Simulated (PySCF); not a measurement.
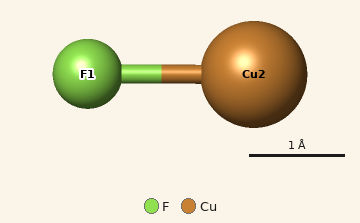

Fig. 1: The structure (ball-and-stick view, seen at a tilt; atoms are numbered from 1 in the order of the input). Sticks mark near contacts.

## What a change does: excited-state calculation on CuF

System: CuF (Copper monofluoride), SMILES [F][Cu].
Method of run 1: TDDFT PBE0/aug-cc-pVDZ, vertical, gas phase, core orbitals frozen in the response (PySCF 2.14.0).

The geometry comes from this level: PBE0-D3(BJ)/def2-SVP. Text and figures count atoms from 1; the logs count them from 0 in places.

Input file, run 1:
```
{"job": {"kind": "uv", "xc": "PBE0", "basis": "aug-cc-pVDZ"}, "charge": 0, "multiplicity": 1}
F      0.899265    -0.067458    -0.000933
Cu    -0.849545    -0.020252    -0.021297
```

The first line tells a small driver script what to run in PySCF; the rest is the geometry in Å.

Launched with:
```bash
OMP_NUM_THREADS=1 python <driver script> task.json out
```

Hardware: 1 CPU thread, shared host.

Output (run 1):
```
coarse grid: 12744 points
cycle   1  E = -1738.8665922660  dE =  7.651e-01  |g| = 3.440e+00  |ddm| = 2.439e+00
cycle   2  E = -1732.6928327394  dE =  6.174e+00  |g| = 7.466e+00  |ddm| = 6.176e+00
cycle   3  E = -1739.6047469705  dE = -6.912e+00  |g| = 1.993e+00  |ddm| = 5.173e+00
cycle   4  E = -1739.8536737941  dE = -2.489e-01  |g| = 1.146e+00  |ddm| = 2.474e+00
cycle   5  E = -1740.0743399032  dE = -2.207e-01  |g| = 1.359e-01  |ddm| = 9.786e-01
cycle   6  E = -1740.0765386814  dE = -2.199e-03  |g| = 1.911e-02  |ddm| = 1.172e-01
cycle   7  E = -1740.0766002266  dE = -6.155e-05  |g| = 3.131e-03  |ddm| = 2.615e-02
cycle   8  E = -1740.0766075568  dE = -7.330e-06  |g| = 3.559e-03  |ddm| = 1.296e-02
cycle   9  E = -1740.0766095814  dE = -2.025e-06  |g| = 1.580e-03  |ddm| = 6.979e-03
final grid: 24648 points
cycle  10  E = -1740.0765153502  dE =  1.442e-06  |g| = 4.471e-03  |ddm| = 3.016e-03
cycle  11  E = -1740.0765027719  dE =  1.258e-05  |g| = 1.312e-02  |ddm| = 9.506e-03
cycle  12  E = -1740.0765170631  dE = -1.429e-05  |g| = 2.115e-04  |ddm| = 6.926e-03
cycle  13  E = -1740.0765170698  dE = -6.672e-09  |g| = 9.797e-05  |ddm| = 2.175e-04
cycle  14  E = -1740.0765170715  dE = -1.753e-09  |g| = 8.466e-06  |ddm| = 1.945e-04
cycle  15  E = -1740.0765170716  dE = -6.594e-11  |g| = 1.124e-06  |ddm| = 5.379e-05
converged SCF energy = -1740.0765170716

Static polarisability (au): isotropic 21.919, principal 21.299 21.299 23.159

Singlet excitations
state   eV       nm        f      main configurations
  1   2.5064    494.7   0.00644   H-1->L 0.95
  2   2.5064    494.7   0.00644   H-2->L 0.95
  3   2.5189    492.2   0.00430   H->L 0.97
  4   2.9733    417.0   0.00000   H-3->L 0.98
  5   2.9733    417.0   0.00000   H-4->L 0.98
  6   5.1822    239.3   0.00231   H-5->L 0.95
  7   5.1823    239.2   0.00231   H-6->L 0.95
  8   6.0010    206.6   0.09135   H->L+1 0.92
  9   6.0010    206.6   0.09135   H->L+2 0.92
 10   6.1952    200.1   0.00000   H-1->L+1 0.45, H-2->L+2 0.45

Triplet excitations (Tamm-Dancoff, eV): 1.6008 2.0191 2.0191 2.5399
```

The input of run 2 differs as follows (lines with − go, lines with + come):
```diff
-"basis": "aug-cc-pVDZ"
+"basis": "aug-cc-pVTZ"
```

Predict how the results change.

The total energy of run 2 is 18.8 kcal/mol lower, which measures the change of settings and not a stability. The lowest excitation goes from 2.51 to 2.55 eV. The number of SCF iterations is the same. The basis functions go from 82 to 139.

Output (run 2):
```
coarse grid: 12744 points
cycle   1  E = -1738.5815220153  dE =  1.067e+00  |g| = 4.050e+00  |ddm| = 2.497e+00
cycle   2  E = -1731.0829266595  dE =  7.499e+00  |g| = 9.305e+00  |ddm| = 5.862e+00
cycle   3  E = -1739.4545326858  dE = -8.372e+00  |g| = 2.636e+00  |ddm| = 5.253e+00
cycle   4  E = -1739.4725344904  dE = -1.800e-02  |g| = 1.960e+00  |ddm| = 2.930e+00
cycle   5  E = -1740.0980049981  dE = -6.255e-01  |g| = 2.749e-01  |ddm| = 1.547e+00
cycle   6  E = -1740.1060374213  dE = -8.032e-03  |g| = 5.299e-02  |ddm| = 2.479e-01
cycle   7  E = -1740.1063444938  dE = -3.071e-04  |g| = 3.973e-03  |ddm| = 4.726e-02
cycle   8  E = -1740.1063533876  dE = -8.894e-06  |g| = 4.028e-03  |ddm| = 1.348e-02
cycle   9  E = -1740.1063552754  dE = -1.888e-06  |g| = 2.479e-03  |ddm| = 5.334e-03
final grid: 24648 points
cycle  10  E = -1740.1064028826  dE =  2.908e-06  |g| = 6.976e-03  |ddm| = 3.226e-03
cycle  11  E = -1740.1063764248  dE =  2.646e-05  |g| = 2.061e-02  |ddm| = 1.111e-02
cycle  12  E = -1740.1064064391  dE = -3.001e-05  |g| = 2.827e-04  |ddm| = 7.833e-03
cycle  13  E = -1740.1064064476  dE = -8.519e-09  |g| = 1.608e-04  |ddm| = 2.386e-04
cycle  14  E = -1740.1064064529  dE = -5.269e-09  |g| = 2.027e-05  |ddm| = 3.457e-04
cycle  15  E = -1740.1064064530  dE = -1.210e-10  |g| = 3.541e-06  |ddm| = 6.877e-05
converged SCF energy = -1740.1064064530

Static polarisability (au): isotropic 22.189, principal 21.572 21.572 23.423

Singlet excitations
state   eV       nm        f      main configurations
  1   2.5511    486.0   0.00447   H->L 0.97
  2   2.5640    483.6   0.00655   H-1->L 0.95
  3   2.5640    483.6   0.00655   H-2->L 0.95
  4   3.0514    406.3   0.00000   H-3->L 0.98
  5   3.0514    406.3   0.00000   H-4->L 0.98
  6   5.2070    238.1   0.00225   H-5->L 0.95
  7   5.2070    238.1   0.00225   H-6->L 0.95
  8   6.0199    206.0   0.09181   H->L+2 0.83, H->L+1 0.09
  9   6.0200    206.0   0.09182   H->L+1 0.83, H->L+2 0.09
 10   6.2281    199.1   0.00000   H-1->L+1 0.37, H-2->L+2 0.37, H-1->L+2 0.08

Triplet excitations (Tamm-Dancoff, eV): 1.6509 2.0786 2.0786 2.6227
```

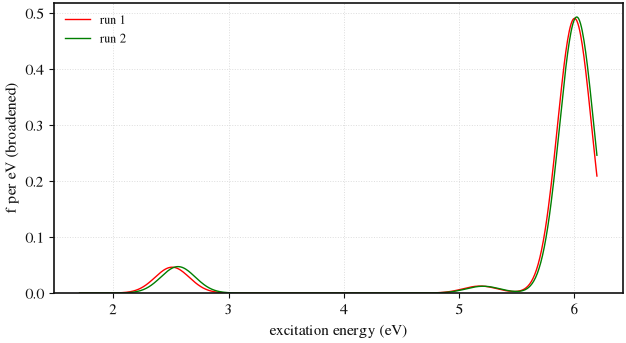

Fig. 2: Absorption of the two runs from their computed states, each broadened by a Gaussian of 0.35 eV full width; the range ends where the shorter list of states ends.

The two runs side by side:

| quantity | run 1 | run 2 |
| --- | --- | --- |
| outcome | converged | converged |
| total energy (hartree) | −1740.076517 | −1740.106406 |
| HOMO (eV) | −7.42 | −7.43 |
| LUMO (eV) | −2.99 | −2.95 |
| dipole moment (D) | 5.19 | 5.18 |
| lowest excitation (eV) | 2.51 | 2.55 |
| SCF iterations | 15 | 15 |
| strongest computed line (eV) | 6.00 | 6.02 |
| basis functions | 82 | 139 |
| wall time (shared host) | 2.5 s | 4.8 s |

Hardware for the timed runs behind this: one thread of Arm Neoverse V1. The machines were shared with other jobs.
